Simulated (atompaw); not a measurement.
# Pseudopotential generation for iodine: PAW (atompaw), PBE

Aim: build the potential from the settings below, then test how well it stands in for the atom: scattering, ghost states and the plane-wave cutoff that it needs.

Method: atompaw 4.2.0.5, PBE, scalar-relativistic.

## Step 1: Starting point

Typed settings, in words:

| Item | Value |
| --- | --- |
| element | iodine (I, Z = 53) |
| type | PAW |
| frozen core | [Kr] |
| valence charge | 17 |
| reference configuration | 4d10 5s2 5p5 |
| partial waves | 5s (bound): rc 2.05 bohr; 5s channel at 0.2 Ry: rc 2.05 bohr; 5p (bound): rc 2.05 bohr; 5p channel at -0.2 Ry: rc 2.05 bohr; 4d (bound): rc 1.25 bohr; 4d channel at -2.5 Ry: rc 1.25 bohr |
| local potential | ultrasoft scheme with l = 3 at 0.5 Ry, radius 1.40 bohr |
| core correction | smooth core density matched at 1.80 bohr |
| augmentation charge | besselshape compensation charge, radius 1.95 bohr; PAW radius 2.05 bohr; waves and projectors: custom rrkj gramschmidtortho |

The nodes and maxima of the atom's own shells, from an earlier all-electron run, set the scale for the radii.

All-electron outer shells of the reference configuration (PBE, scalar-relativistic, ld1.x):

```json
{"shell": "4s", "level (eV)": "-180.60", "outermost node (bohr)": "0.37", "outermost maximum (bohr)": "0.68"}
{"shell": "4p", "level (eV)": "-127.57", "outermost node (bohr)": "0.37", "outermost maximum (bohr)": "0.72"}
{"shell": "4d", "level (eV)": "-50.28", "outermost node (bohr)": "0.35", "outermost maximum (bohr)": "0.78"}
{"shell": "5s", "level (eV)": "-17.41", "outermost node (bohr)": "0.88", "outermost maximum (bohr)": "1.70"}
{"shell": "5p", "level (eV)": "-7.09", "outermost node (bohr)": "0.96", "outermost maximum (bohr)": "2.02"}
```

## Step 2: Generating the potential

I.input

```
I 53
GGA-PBE scalarrelativistic loggrid 1500 logderivrange -6 5 276
5 5 4 0 0 0
5 1 5
0 0 0
c
c
c
c
v
c
c
c
v
c
v
2
2.05 1.95 1.40 1.80
y
0.2
n
y
-0.2
n
y
-2.5
n
custom rrkj gramschmidtortho besselshape
3 0.5 ultrasoft
2.05
2.05
2.05
2.05
1.25
1.25
PWSCFOUT
UPFDX 0.0125d0 UPFXMIN -7.d0 UPFZMESH 53.d0
END
```

On the command line:

```sh
$ atompaw < I.input > I.log
```

Output in the file I (summary file):

```text
 Completed calculations for I (AE)

 Exchange-correlation type: GGA, Perdew-Burke-Ernzerhof

 Radial integration grid is logarithmic 
 r0 =   1.6479931E-04 h =   8.7343635E-03   n =      1500 rmax =   8.0000000E+01

 Scalar relativistic calculation

 AEatom converged in  30 iterations
   nz     =  53.00
   delta  =       6.197739868022E-16

 All Electron Orbital energies:         
  n  l      occupancy      energy
  1  0      2.0000000E+00 -2.4243583E+03
  2  0      2.0000000E+00 -3.7456922E+02
  3  0      2.0000000E+00 -7.5599779E+01
  4  0      2.0000000E+00 -1.3273472E+01
  5  0      2.0000000E+00 -1.2794262E+00
  2  1      6.0000000E+00 -3.3617964E+02
  3  1      6.0000000E+00 -6.3161017E+01
  4  1      6.0000000E+00 -9.3761699E+00
  5  1      5.0000000E+00 -5.2080791E-01
  3  2      1.0000000E+01 -4.4537716E+01
  4  2      1.0000000E+01 -3.6954194E+00

 Total energy
   Total                    :   -14232.79386197086205

 ---
 Completed calculations for I (SC)

 Exchange-correlation type: GGA, Perdew-Burke-Ernzerhof

 Radial integration grid is logarithmic 
 r0 =   1.6479931E-04 h =   8.7343635E-03   n =      1500 rmax =   8.0000000E+01

 Scalar relativistic calculation

 SCatom converged in   2 iterations
   nz     =  53.00
   delta  =       7.380621807538E-17

 Valence Electron Orbital energies:         
  n  l      occupancy      energy
   5  0      2.0000000E+00 -1.2794262E+00
   5  1      5.0000000E+00 -5.2080791E-01
   4  2      1.0000000E+01 -3.6954194E+00

 Total energy
   Total                    :   -14232.79386196839005
   Valence                  :     -551.21206676033148

 PAW parameters: 
       lmax =            2
         rc =    2.0590616597666442     
        irc =         1081
   rc_shape =    1.9539244470431019     
    rc_vloc =    1.4020015246873838     
    rc_core =    1.8061973402785454     
   Vloc: Non norm-conserving form with l= 3;e=   5.0000E-01
   Projector type: RRKJ pseudization + Gram-Schmidt ortho.
   Bessel compensation charge shape zeroed at   1.9539E+00

 Number of basis functions     6
 No.   n  nodes  l      Energy         Cp coeff         Occ
  1    5    4    0   -0.1279426E+01  0.1000000E+01  0.2000000E+01
  2  999    5    0    0.2000000E+00  0.3013705E-02  0.0000000E+00
  3    5    3    1   -0.5208079E+00  0.1000000E+01  0.5000000E+01
  4  999    4    1   -0.2000000E+00  0.3685815E-03  0.0000000E+00
  5    4    1    2   -0.3695419E+01  0.1000000E+01  0.1000000E+02
  6  999    2    2   -0.2500000E+01  0.5299658E-01  0.0000000E+00

 Eigenvalues of overlap operator (in the basis of projectors):
    1        1.09860397E-02
    2        2.44362281E-01
    3        3.71725328E-01
    4        1.35769435E+00
    5        3.19179707E+00
    6        2.52531054E+02

 Orbital leakage outside PAW augmentation regions
   orb  is_core?  %out_of_sphere
   1 0    T           0.00
   2 0    T           0.00
   3 0    T           0.00
   4 0    T           0.02
   5 0    F          39.71
   2 1    T          -0.00
   3 1    T           0.00
   4 1    T           0.07
   5 1    F          63.46
   3 2    T           0.00
   4 2    F           0.95

 Summary of PAW energies
   Total valence energy     :   -551.21209413292468
   Smooth energy            :     48.20317898627025
   One center               :   -599.41527311919492
   Smooth kinetic           :    105.98369257831757
   Vloc energy              :    -65.90987799540495
   Smooth exch-corr         :    -21.00575236353221
   One-center xc            :   -341.01186407593929
```

Wall time 4.7 s (1 thread of Intel Xeon Platinum 8488C, shared host).

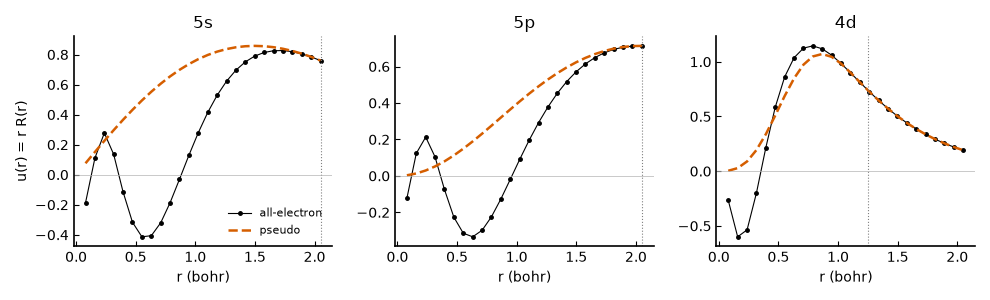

Bound waves of the atom and their pseudo partners (5s, 5p, 4d), with the matching radii dotted. The curves join 26 sampled radii, too few to resolve the innermost nodes.

## Step 3: Does it scatter like the atom?

Taken from the files of the generation run. The phase is arctan(r·u′/u) with u = r·R, unwrapped, with energies in Ry. A pole is an energy at which the radial function vanishes at the test radius. The pseudo phase is shifted by a multiple of π to meet the all-electron one at the reference energy. Levels narrower than the energy grid can be missing from the poles. The last column is the largest difference on the grid between −1 and +1 Ry.

```tsv
channel	radius (bohr)	reference (Ry)	poles AE	poles PS	window around the reference with phases within 0.05 rad (Ry)	largest difference near zero (rad)
s	2.06	-1.28	1.46	1.46	the whole range	0.000
p	2.06	-0.52	3.32	-5.62, 3.31	above -5.6	0.000
d	2.06	-3.70	-3.56	-3.56	the whole range	0.001
```

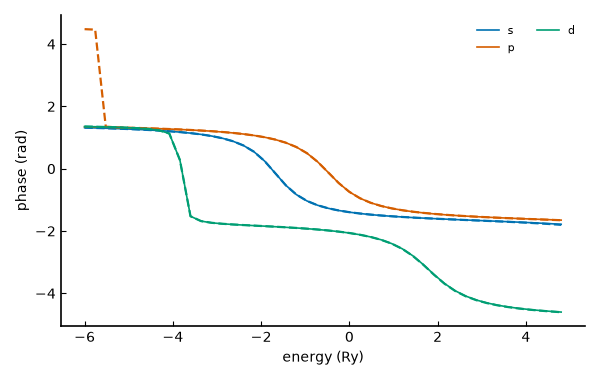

All-electron (solid) and pseudo (dashed) phases against energy.

## Step 4: Plane-wave convergence, by spherical Bessel functions

This step uses the generator's waves and projectors in a separate script. Basis: spherical Bessel functions vanishing at 20 bohr, q² up to the cutoff; potential fixed at the reference.

All-electron valence levels (Ry): 5s -1.2794, 5p -0.5208, 4d -3.6954. The lowest levels of each channel (Ry) by cutoff; the last column sums, over occupied levels, occupation times the distance from the level at 400 Ry. A positive value at high cutoff is not a bound level.

| cutoff (Ry) | s #1 | s #2 | p #1 | p #2 | d #1 | f #1 | Σ f·Δε (mRy) |
| --- | --- | --- | --- | --- | --- | --- | --- |
| 8 | -1.2794 | -0.0372 | -0.5203 | 0.0271 | -0.1681 | 0.1150 | 35275.1 |
| 15 | -6.7631 | -1.2791 | -0.5207 | 0.0271 | -0.8566 | 0.1150 | 28389.0 |
| 30 | -29.1835 | -1.2795 | -0.5210 | 0.0271 | -2.6437 | 0.1150 | 10516.7 |
| 45 | -32.9327 | -1.2795 | -3.9660 | -0.5209 | -3.5264 | 0.1150 | 1689.9 |
| 60 | -33.5471 | -1.2795 | -5.0858 | -0.5209 | -3.6852 | 0.1150 | 101.4 |
| 90 | -33.7358 | -1.2795 | -5.5848 | -0.5209 | -3.6940 | 0.1150 | 13.8 |
| 100 | -33.7376 | -1.2795 | -5.6094 | -0.5209 | -3.6945 | 0.1150 | 8.3 |
| 140 | -33.7394 | -1.2795 | -5.6201 | -0.5209 | -3.6952 | 0.1150 | 1.7 |
| 160 | -33.7394 | -1.2795 | -5.6208 | -0.5209 | -3.6953 | 0.1150 | 1.0 |
| 200 | -33.7395 | -1.2795 | -5.6208 | -0.5209 | -3.6953 | 0.1150 | 0.4 |
| 400 | -33.7396 | -1.2795 | -5.6208 | -0.5209 | -3.6953 | 0.1150 | 0.0 |

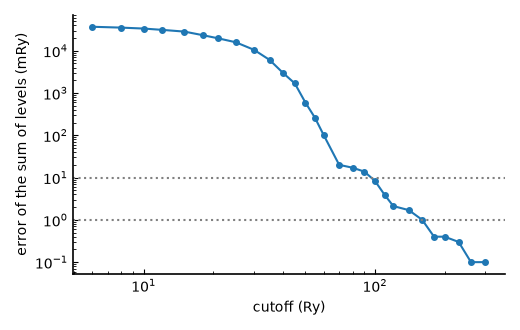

Occupation-weighted error of the valence levels against the cutoff; the dotted lines mark 10 and 1 mRy.

The sum stays within 10 mRy from 100 Ry and within 1 mRy from 160 Ry. The sum leaves out empty levels, which can need more. Ghost test: ghost states, bound below the all-electron valence or empty levels of the same l: s at -459.1 eV, p at -76.5 eV.

## Step 5: Outcome

```
                                                quantity                            value
               cutoffs for 10 and 1 mRy, occupied levels                100 Ry and 160 Ry
                                            bound ghosts  s at -459.05 eV, p at -76.48 eV
largest phase difference near zero energy, channels read                        0.001 rad
         lowest eigenvalue of the overlap (Bessel basis)                        0.139 (s)
        share of valence orbitals outside the PAW sphere         5s 40 %, 5p 63 %, 4d 1 %
                                                UPF file                          written
```

It has a bound ghost (s, p), a state that the atom doesn't have, and that rules the file out. The potential is hard: the looser tolerance needs 100 Ry. The slowest occupied level is 4d: taken alone it needs 100 Ry to come within 1 mRy, against 15 Ry for 5s. Near zero energy the phases of the channels with partial waves agree within 0.001 rad. The pseudo curves have a pole with no partner nearby in the atom's: p at -5.62 Ry. All of this concerns the isolated atom, not yet a solid.
